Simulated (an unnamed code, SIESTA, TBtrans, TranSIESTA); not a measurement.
# Green-function transport: 2 layers of graphene between Cu(111) leads, 3.35 Å off each face (relaxed at zero bias, lead layers held), part 5 of 5

Which level of theory is enough for the transmission of 2 layers of graphene between Cu(111) leads, 3.35 Å off each face (relaxed at zero bias, lead layers held)? The current runs along the third cell vector; the first and last atoms are layers of the leads.

SIESTA 5.4.2, the unnamed code, TranSIESTA 5.4.2 and TBtrans 5.4.2; PBE, numerical atomic orbitals (DZP), PseudoDojo norm-conserving files converted to PSML; other levels are named step by step (the session's first sound run).

So far, transmission at the Fermi level: step 3 (the same cell by plane waves, PBE) 8.0e-4; step 8 (TBtrans, PBE PseudoDojo norm-conserving, case basis SZP) 3.2e-4; step 9 (TBtrans, PBE PseudoDojo norm-conserving, case periodic cell) 7.3e-4; step 10 (TBtrans, PBE PseudoDojo norm-conserving, case basis TZP) 7.8e-4; step 11 (TBtrans, PBE PseudoDojo norm-conserving, case basis DZ) 2.3e-4.

In doubt: a PseudoDojo file used here is known to give poor structures and forces, which bears on pressures, cells, forces and phonons.

## (14) Self-consistent junction, 0 V, case mesh cutoff 40 Ry

This step: PBE, numerical atomic orbitals (DZP), PseudoDojo norm-conserving files converted to PSML; open system by non-equilibrium Green functions (TranSIESTA 5.4.2).

System of this step: 2 layers of graphene between Cu(111) leads, 3.35 Å off each face as built, then relaxed. The cell holds 18 atoms: 14 Cu and 4 C. Cell: a = 2.574 Å, b = 2.574 Å, c = 37.350 Å, α = 90.0°, β = 90.0°, γ = 60.0°. Regions: left electrode layer, 3 atoms (3 Cu); scattering region, 12 atoms (8 Cu and 4 C); right electrode layer, 3 atoms (3 Cu). The structure's axis is c.

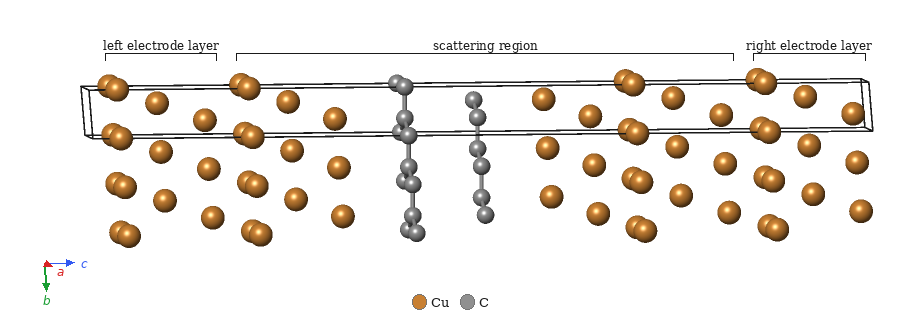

The cell of this step (copper orange, carbon grey). Bonds to atoms that aren't drawn are left out. 1×3×1 cells are drawn. Some periodic images of atoms are drawn too.

Changed here: mesh cutoff 40 Ry. The electrode was run again at this level first.

File DEV.fdf:

```
SystemLabel DEV
NumberOfAtoms 18
NumberOfSpecies 2
%block ChemicalSpeciesLabel
  1 29 Cu
  2 6 C
%endblock ChemicalSpeciesLabel
LatticeConstant 1.0 Ang
%block LatticeVectors
  2.573869 0.000000 0.000000
  1.286934 2.229036 0.000000
  0.000000 0.000000 37.350215
%endblock LatticeVectors
AtomicCoordinatesFormat Ang
%block AtomicCoordinatesAndAtomicSpecies
  0.000000 0.000000 1.050777 1
  1.286934 0.743012 3.152332 1
  2.573869 1.486024 5.253887 1
  -0.000037 -0.000002 7.360303 1
  1.286852 0.742957 9.429787 1
  2.572601 1.485295 11.483334 1
  2.573850 1.486004 14.829803 2
  -0.000021 -0.000021 14.826958 2
  1.286950 0.743022 18.312243 2
  2.573885 1.486034 18.313017 2
  1.285355 0.742094 21.666719 1
  2.574244 1.486231 23.714092 1
  0.001858 0.001064 25.777846 1
  1.287611 0.743914 27.872497 1
  2.573875 1.486019 29.985152 1
  0.000000 0.000000 32.096327 1
  1.286934 0.743012 34.197882 1
  2.573869 1.486024 36.299437 1
%endblock AtomicCoordinatesAndAtomicSpecies
XC.Functional GGA
XC.Authors PBE
PAO.BasisSize DZP
PAO.EnergyShift 0.01 Ry
PAO.SplitNorm 0.15
Mesh.Cutoff 40 Ry
ElectronicTemperature 300 K
Spin non-polarized
MaxSCFIterations 100
SCF.MustConverge true
SCF.DM.Tolerance 0.002
SCF.H.Tolerance 0.03 eV
TS.SCF.DM.Tolerance 0.0001
TS.SCF.H.Tolerance 2.205e-04 Ry
SCF.Mixer.Method Pulay
SCF.Mixer.Weight 0.05
SCF.Mixer.History 10
WriteMullikenPop 1
%block kgrid.MonkhorstPack
  10 0 0 0.0
  0 10 0 0.0
  0 0 2 0.0
%endblock kgrid.MonkhorstPack
%block TS.Elecs
  Left
  Right
%endblock TS.Elecs
%block TS.Elec.Left
  HS ELEC.TSHS
  DM-init bulk
  chemical-potential Left
  semi-inf-direction -A3
  electrode-position 1
  bulk true
  Eta 0.0001 eV
  Out-of-core true
  tbt.Out-of-core false
%endblock TS.Elec.Left
%block TS.Elec.Right
  HS ELEC.TSHS
  DM-init bulk
  chemical-potential Right
  semi-inf-direction +A3
  electrode-position end -1
  bulk true
  Eta 0.0001 eV
  Out-of-core true
  tbt.Out-of-core false
%endblock TS.Elec.Right
%block TS.ChemPots
  Left
  Right
%endblock TS.ChemPots
%block TS.ChemPot.Left
  mu V/2
  contour.eq
    begin
      C-Left
      T-Left
    end
%endblock TS.ChemPot.Left
%block TS.Contour.C-Left
  part circle
  from -130.0 eV + V/2 to -10 kT + V/2
  points 40
  method g-legendre
%endblock TS.Contour.C-Left
%block TS.Contour.T-Left
  part tail
  from prev to inf
  points 10
  method g-fermi
%endblock TS.Contour.T-Left
%block TS.ChemPot.Right
  mu -V/2
  contour.eq
    begin
      C-Right
      T-Right
    end
%endblock TS.ChemPot.Right
%block TS.Contour.C-Right
  part circle
  from -130.0 eV - V/2 to -10 kT - V/2
  points 40
  method g-legendre
%endblock TS.Contour.C-Right
%block TS.Contour.T-Right
  part tail
  from prev to inf
  points 10
  method g-fermi
%endblock TS.Contour.T-Right
TS.Elecs.Neglect.Principal true
TS.Contours.Eq.Pole 2.5 eV
%block TS.Contours.nEq
  neq
%endblock TS.Contours.nEq
%block TS.Contour.nEq.neq
  part line
  from -|V|/2 - 5 kT to |V|/2 + 5 kT
  delta 0.02 eV
  method mid-rule
%endblock TS.Contour.nEq.neq
Diag.ParallelOverK true
SaveElectrostaticPotential true
DM.UseSaveDM true
SolutionMethod transiesta
TS.Voltage 0 eV
TS.SCF.dQ.Converge false
TS.Contours.nEq.Eta 0.005 eV
```

Started as:

```console
$ OMP_NUM_THREADS=1 mpirun -n 8 siesta DEV.fdf > dzp.v0.scf0.out
```

Output:

```text
[set-up: chosen lines alone; mixer, timer, moment and ruler lines and repeats of a warning are left out throughout]
                           *  WELCOME TO SIESTA  *
reinit: Reading from file DEV.fdf
reinit: System Label: DEV
Semicore shell(s) with  8 electrons included in the valence for Cu
# WARNING: This information might be incomplete!
siesta: System type = bulk
initatomlists: Number of atoms, orbitals, and projectors:     18   318   284
redata: Spin configuration                          = none
redata: Mesh Cutoff                                 =    40.0000 Ry
redata: Max. number of SCF Iter                     =      100
Total number of electrons:   282.000000
siesta: k-grid: Number of k-points = 116
Electrode: Left has very few k-points in the semi-infinite direction, at least 20 is recommended.
ts: Voltage                                         =    0.0000 Volts
ts: Electronic temperature                          =  300.000000 K
ts: Solution method                                 =    BTD
ts:           >> Electrodes <<
ts: >> Left
ts:   Semi-infinite direction for electrode         = negative wrt. E3
ts:   Chemical shift                                =    0.000000 eV
ts:   Electronic temperature                        =  300.000000 K
ts:   Bulk H, S in electrode region                 =    T
ts: >> Right
ts:   Semi-infinite direction for electrode         = positive wrt. E3
ts:   Chemical shift                                =    0.000000 eV
ts:   Electronic temperature                        =  300.000000 K
ts:   Bulk H, S in electrode region                 =    T
ts:            >> Residual contour <<
ts:    Number of poles                              =   16
ts:          >> Equilibrium contour <<
 Left principal cell is perfect!
 Right principal cell is perfect!
Attempting to read DM, EDM from TSDE file... Failed...
Attempting to read DM from file... Failed...
transiesta: Initialization run using siesta
InitMesh: MESH = 10 x 10 x 144 = 14400
InitMesh: Mesh cutoff (required, used) =    40.000    41.081 Ry
[...]
iscf     Eharris(eV)        E_KS(eV)     FreeEng(eV)     dDmax    Ef(eV) dHmax(eV)
   scf:    1   -61854.575937   -69251.318093   -69251.351583  5.975033  3.994602964.748135
   scf:    2   326523.559639    50159.476208    50159.464859 26.702899 18.280987**********
   scf:    3   -61383.141359   -69207.032302   -69207.055479 25.911894  2.475333589.406324
   scf:    4   -63468.604427   -70331.791192   -70331.812252  2.443253  3.657274650.110488
   scf:    5   -71379.342548   -72453.201146   -72453.232370  1.761521  3.660168290.307243
   scf:    6   -71729.813698   -72340.786888   -72340.807102  1.675648  3.239836412.376180
   scf:    7   -71893.763928   -72188.427726   -72188.447082  1.064057  2.854217553.807579
   scf:    8   -72934.115229   -72726.062518   -72726.093154  0.872106  1.535109165.961145
   scf:    9   -72856.702650   -72811.768575   -72811.792058  0.380912  0.682739 62.487422
   scf:   10   -72879.375252   -72860.258397   -72860.274028  0.562727 -0.185571 59.334257
   scf:   11   -72824.893253   -72863.965489   -72863.980329  0.516802 -1.171650 82.599322
   scf:   12   -72898.917928   -72887.376709   -72887.400672  0.320266 -1.401542 53.793616
[... 58 further cycles ...]
ts-scf:   37   -81633.239968   -81633.417859   -81633.417859  0.004291 -2.473008  0.333425
ts-q:         D        E1        C1        E2        C2         dQ
ts-q:   168.223    57.441    -0.363    57.441    -0.314 -0.126E-01
ts-scf:   38   -81633.700318   -81633.552253   -81633.552253  0.007589 -2.473008  0.677003
ts-q:   168.225    57.441    -0.381    57.441    -0.312 -0.258E-01
ts-scf:   39   -81633.121786   -81633.350731   -81633.350731  0.007212 -2.473008  0.389532
ts-q:   168.225    57.441    -0.376    57.441    -0.312 -0.223E-01
ts-scf:   40   -81633.358689   -81633.352577   -81633.352577  0.002277 -2.473008  0.116995
ts-q:   168.225    57.441    -0.377    57.441    -0.312 -0.230E-01
ts-scf:   41   -81633.299522   -81633.326513   -81633.326513  0.000481 -2.473008  0.157643
ts-q:   168.225    57.441    -0.377    57.441    -0.312 -0.228E-01
ts-scf:   42   -81633.331308   -81633.328760   -81633.328760  0.000536 -2.473008  0.111220
ts-q:   168.224    57.441    -0.374    57.441    -0.312 -0.209E-01
ts-scf:   43   -81633.444203   -81633.385209   -81633.385209  0.001627 -2.473008  0.024626
ts-q:   168.224    57.441    -0.375    57.441    -0.312 -0.211E-01
ts-scf:   44   -81633.391938   -81633.388744   -81633.388744  0.000238 -2.473008  0.011222
ts-q:   168.224    57.441    -0.375    57.441    -0.312 -0.211E-01
ts-scf:   45   -81633.392545   -81633.390621   -81633.390621  0.000420 -2.473008  0.016845
ts-q:   168.224    57.441    -0.375    57.441    -0.312 -0.212E-01
ts-scf:   46   -81633.388973   -81633.389835   -81633.389835  0.000162 -2.473008  0.003397
ts-q:   168.224    57.441    -0.375    57.441    -0.312 -0.211E-01
ts-scf:   47   -81633.387110   -81633.388466   -81633.388466  0.000127 -2.473008  0.003124
ts-q:   168.225    57.441    -0.375    57.441    -0.312 -0.212E-01
ts-scf:   48   -81633.385506   -81633.386995   -81633.386995  0.000059 -2.473008  0.001950
SCF Convergence by DM+H criterion
max |DM_out - DM_in|         :     0.0000586376
max |H_out - H_in|      (eV) :     0.0019503411
     Q(TS) - Q(dev)          :    -0.0211557038
SCF cycle converged after 48 iterations
[...]
siesta: E_KS(eV) =           -72891.1134
[...]
Max  193.752066    constrained
[...]
Max   73.557569    constrained
[...]
transiesta: Charge distribution, target =    282.00000
Total charge                  [Q]  :    281.97884
Device                        [D]  :    168.22455
Left                          [E1] :    57.44136
Left                 / device [C1] :    -0.37490
Right                         [E2] :    57.44136
Right                / device [C2] :    -0.31215
Other                         [O]  :     -0.44136
Excess charge                [dQ]  : -2.11557E-02
[...]
siesta: Final energy (eV):
siesta:  Band Struct. =  -10775.198442
siesta:       Kinetic =   33379.140118
siesta:       Hartree =  116573.829685
siesta:         Edftu =       0.000000
siesta:       Eso     =       0.000000
siesta:    Ext. field =       0.000000
siesta:         Exch. =   -8616.226774
siesta:         Corr. =    -470.059916
siesta:     Bulk bias =       0.000000
siesta:   Exch.-corr. =   -9086.286690
siesta:  Ion-electron = -267889.035993
siesta:       Ion-ion =   54131.239478
siesta:       Ekinion =       0.000000
siesta: D3 dispersion =       0.000000
siesta:         Total =  -72891.113402
ts:         E-dN  =       0.000000
ts:     Band Stru =   -6341.253953
ts:       Kinetic =   19181.465018
ts:      Ion-elec = -262433.634486
ts:         Total =  -81633.386995
siesta:         Fermi =      -2.473008
siesta: Atomic forces (eV/Ang):
siesta:      1    0.002654    0.001515  -62.652516
siesta:      2    0.218162    0.126109 -151.423334
siesta:      3   -0.184675   -0.107083 -177.955140
siesta:      4    0.044668    0.011406  -18.642195
siesta:      5   -0.214450   -0.127041  -12.234051
siesta:      6   -0.665000   -0.382427  -73.557569
siesta:      7   -0.018329   -0.010521    0.452658
siesta:      8    0.021126    0.012143    0.452178
siesta:      9   -0.023195   -0.013393   -0.293807
siesta:     10    0.022900    0.013215   -0.425232
siesta:     11   -0.964111   -0.558980    2.292308
siesta:     12    0.463052    0.263651    8.190640
siesta:     13   -1.391625   -0.797130  -23.599975
siesta:     14   -0.051194    0.171364    6.061617
siesta:     15    0.267032    0.150087   -6.326205
siesta:     16   -0.007954   -0.004605  193.752066
siesta:     17    0.227758    0.131640  151.643087
siesta:     18   -0.254825   -0.147256   57.483421
siesta: ----------------------------------------
siesta:    Tot   -2.508005   -1.267305 -106.782049
[...]
WARNING: BASIS_ENTHALPY and BASIS_HARRIS_ENTHALPY files are deprecated. They will be removed in future releases.
[...]
Mulliken Atomic Populations:
Atom #   charge [q] valence [e]  Species
     1     0.001216   18.998784  Cu
     2     0.012953   18.987047  Cu
     3    -0.047395   19.047395  Cu
     4     0.188185   18.811815  Cu
     5    -0.102686   19.102686  Cu
     6    -0.061786   19.061786  Cu
     7     0.001094    3.998906  C
     8     0.007441    3.992559  C
     9     0.002463    3.997537  C
    10     0.017379    3.982621  C
    11     0.072980   18.927020  Cu
    12     0.033044   18.966956  Cu
    13    -0.014214   19.014214  Cu
    14    -0.145490   19.145490  Cu
    15     0.120573   18.879427  Cu
    16    -0.077835   19.077835  Cu
    17     0.013841   18.986159  Cu
    18    -0.000608   19.000608  Cu
--------------------
 Total     0.021156
[...]
Job completed
Job completed
```

Hardware: 8 MPI ranks of Intel Xeon Platinum 8488C (Sapphire Rapids), shared host.

The run finished; it serves as a test, and its numbers are not taken as the result.

The two runs compared:

```csv
quantity,this run,sound run,difference
excess charge of the open region (e),-0.0212,-0.00491,-0.0163
```

The two runs differ clearly in the excess charge of the open region: -0.0212 e against -0.00491 e.

## (15) Transmission at zero bias, case mesh cutoff 40 Ry

This step: PBE, numerical atomic orbitals (DZP), PseudoDojo norm-conserving files converted to PSML; open system by non-equilibrium Green functions (TBtrans 5.4.2).

File TBT.fdf:

```
TS.Voltage 0 eV
%block TBT.k
  20 0 0 0.0
  0 20 0 0.0
  0 0 1 0.0
%endblock TBT.k
%block TBT.Contour.line
  from -1.02 eV to 1.02 eV
  delta 0.04 eV
  method mid-rule
%endblock TBT.Contour.line
TBT.T.Bulk true
TBT.DOS.Gf true
TBT.T.Eig 0
TBT.Elecs.Eta 0.0001 eV
%include DEV.fdf
```

Started as:

```console
$ OMP_NUM_THREADS=1 mpirun -n 8 tbtrans TBT.fdf > dzp.v0.tbt0.out
```

Output:

```text
[set-up: chosen lines alone; mixer, timer, moment and ruler lines and repeats of a warning are left out throughout]
                           *  WELCOME TO TBtrans  *
reinit: Reading from file TBT.fdf
reinit: System Label: DEV
tbt: Number of transport k-points = 202
tbt: Electronic temperature (reference)             =  300.0000 K
tbt: No applied bias
tbt:           >> Electrodes <<
tbt: >> Left
tbt:   Chemical shift                               =    0.000000 eV
tbt:   Electronic temperature                       =  300.000000 K
tbt:   Electrode self-energy imaginary Eta          =  0.1000E-03 eV
tbt: >> Right
tbt:   Chemical shift                               =    0.000000 eV
tbt:   Electronic temperature                       =  300.000000 K
tbt:   Electrode self-energy imaginary Eta          =  0.1000E-03 eV
ts:              >> TBtrans contour <<
 Left principal cell is perfect!
 Right principal cell is perfect!
Region (12): [A]-device
  [ 4 -- 15 ]
  [ 1 -- 3 ]
  [ 4 -- 6 ]
  [ 16 -- 18 ]
  [ 13 -- 15 ]
Region (6): [TRI] device region
tbt: Estimated file size of DEV.TBT.nc: 12.626 MB
[...]
Currents (ensure entire Fermi function window):
Left -> Right, V [V] / I [A]:  0.00000     V /  0.00000     A
Left -> Right, V [V] / P [W]:  0.00000     V /  0.00000     W
```

The run finished; it serves as a test, and its numbers are not taken as the result.

The two runs compared:

```csv
quantity,this run,sound run,difference
transmission at the Fermi level,3.407e-4,7.234e-4,-3.8e-4
open channels of the lead,0.87197,0.80223,0.0697
conductance (G₀),2.142e-4,7.234e-4,-5.1e-4
conductance per area (S/m²),2.893e11,9.770e11,-6.9e11
```

One result that differs is the conductance, 2.1e-4 G₀ against 7.2e-4 G₀.

## (16) Outcome

| Item | Value |
| --- | --- |
| conductance, PBE, DZP | 7.2e-4 G₀ |
| conductance, basis SZP | 3.3e-4 G₀ |
| conductance, periodic cell | 7.3e-4 G₀ |
| conductance, basis TZP | 7.8e-4 G₀ |
| conductance, basis DZ | 2.3e-4 G₀ |
| largest force component left on a free atom in the relaxation shown, at its settings | 0.0492 eV/Å |

**Reading.** The conductance is 7.2e-4 G0 by PBE, DZP and spans 2.3e-4 (basis DZ) to 7.8e-4 G0 (basis TZP) over the 5 levels of the ladder counted here; side tests aren't counted. So the choice decides the result. In the case PBE, DZP the junction passes 0.090 % of what the lead's channels allow, which is tunnelling. Plane waves give T(E_F) = 8.0e-4 against 7.2e-4 by PBE, DZP, in good agreement. The transverse mesh and the energy step were not refined, so the conductance is not shown to be converged. TranSIESTA warns that the electrodes have fewer than the 20 k-points along the current that it recommends. The plane-wave run warns that its end layers differ from a bulk lead by over 25 meV. No dispersion term is used, so the spacings between layers rest largely on the typed start and the fixed cell length. Of the session's 21 records, 7 are not shown: repeated electrode runs and relaxations, cycles of the same form as earlier ones, some side tests of settings, or summaries that rest on unsound runs.

[Logs are printed without paths, hosts, clocks, repeated set-up lines and the standing remarks that a program may print on its own settings, such as how far it seeks lower states.]

[Hosts, paths, dates, database ids (printed as entryN), source tags and the programs' standing remarks are cut or masked in the printed files.]

[The hand estimate by Mott's formula is printed only where it lies within 25 % of the full integral.]
